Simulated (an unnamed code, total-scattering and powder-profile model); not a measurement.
## Reading a pair distribution function

The sample is crystalline BeGeBi2. Simulated PDF in the usual small-box form: Gaussian pair peaks weighted by bi bj/⟨b⟩² (atomic numbers for X-rays), the baseline −4πρ₀r, resolution damping and a Fourier cut at Qmax. Settings: X-ray weights (bi = Z), Uiso Bi 0.0037, Ge 0.0041, Be 0.0066 Å², Qmax 18 Å⁻¹, Qdamp 0.045 Å⁻¹, Qbroad 0.01 Å⁻¹, δ₂ 2.5 Å², r up to 10.0 Å.

r in Å, G in Å⁻²: 1.00 -0.3, 1.20 -0.6, 1.40 -0.6, 1.60 -0.6, 1.80 -0.9, 2.00 -0.7, 2.20 -1.2, 2.40 -0.7, 2.60 -0.4, 2.80 2.0, 3.00 -1.2, 3.20 -1.3, 3.40 -1.5, 3.60 -1.6, 3.80 -1.5, 4.00 1.5, 4.20 4.0, 4.40 2.0, 4.60 3.8, 4.80 -0.8, 5.00 1.5, 5.20 -0.2, 5.40 -2.1, 5.60 -2.3, 5.80 -2.7, 6.00 0.0, 6.20 1.7, 6.40 -1.9, 6.60 -0.5, 6.80 -1.1, 7.00 -2.4, 7.20 -0.3, 7.40 3.3, 7.60 6.7, 7.80 -0.4, 8.00 0.4, 8.20 -1.5, 8.40 -2.3, 8.60 0.5, 8.80 0.1, 9.00 0.5, 9.20 -0.3, 9.40 -0.5, 9.60 -0.6, 9.80 2.7, 10.00 -0.3

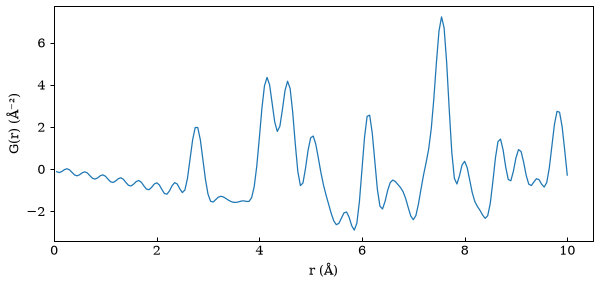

Q: Which pairs make the first peaks, at what distances and how many?

| maximum (Å) | G (Å⁻²) | heaviest pairs near it |
| --- | --- | --- |
| 2.78 | 2.0 | Bi–Ge 2.787 Å, 2 per Bi on average |
| 4.15 | 4.4 | Bi–Bi 4.025 to 4.203 Å, 6 per Bi on average |

Weights bi bj/⟨b⟩² an atom pair: Bi–Bi 2.70, Bi–Ge 1.04, Bi–Be 0.13, Ge–Ge 0.40, Ge–Be 0.05, Be–Be 0.01.

Further pairs under 3.3 Å, not among the heaviest above: Bi–Be 2.538 Å, 2 per Bi.

Below the shortest distance G follows −4πρ₀r with ρ₀ = 0.0346 Å⁻³, a slope of -0.435 Å⁻³. The cut at Qmax adds ripples of period 2π/Qmax = 0.35 Å.

The structure:

Space group I-42d (no. 122), a = 6.1105 Å, c = 12.3716 Å.

```csv
site,atom,x,y,z
8d,Bi,0.2856,3/4,1/8
4a,Ge,0,1/2,1/4
4b,Be,1/2,0,1/4
```

The structure is made up (other elements in a known structure type) and was relaxed with DFT (PBE) in that symmetry; it need not be stable.

Measured cost: 48 s on 4 threads of Arm Neoverse V1, shared host (unnamed code, cell relaxation, PBE, BeGeBi2, 8 atoms, k-mesh 6×6×6, cutoff 420 eV).

[Logs are printed without paths, hosts, clocks, repeated set-up lines and the standing remarks that a program may print on its own settings, such as how far it seeks lower states.]

[A formula made up here can match a known compound.]
